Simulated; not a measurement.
# States layer by layer in Si/Ag(111)

The density of states of Si/Ag(111), projected onto the atoms of each layer (PBE, 6 × 6 k-points in the plane). Symbols along the top name the layers, the dashed line is the Fermi level. The brightest or darkest 1 % of values share one colour.

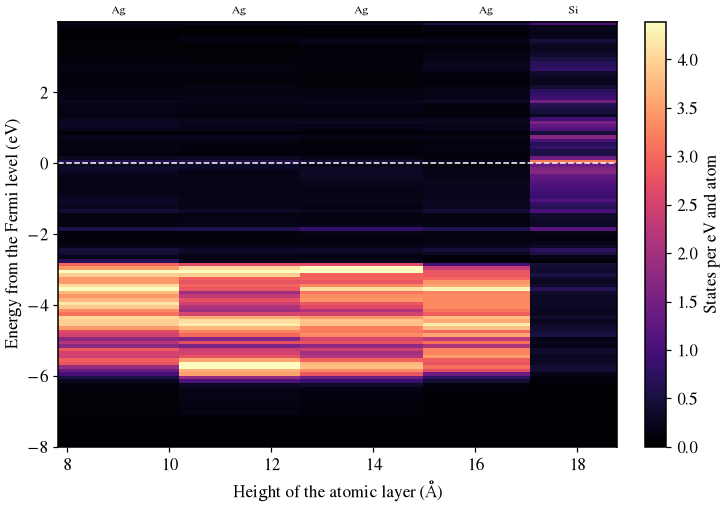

Within 1 eV of the Fermi level the Si layer at 17.9 Å (one atom a cell, where full layers have four) has the most states, 1.18 per eV and atom, and the Ag layer at 16.2 Å the fewest, 0.17. There is one Si atom to 29.0 Å² of surface. Si sits on the upper face alone, in fcc hollows; whether it would rather sit elsewhere isn't told here. The lower face is bare.

Values given without a source come from calculations.

Run time: 1.8 min on 4 threads of Intel Xeon Platinum 8259CL at 2.50GHz (Skylake/Cascade Lake), shared host (relaxation of atoms and DOS, PBE, SiAg16, 17 atoms, k-mesh 6×6×1, cutoff 420 eV).
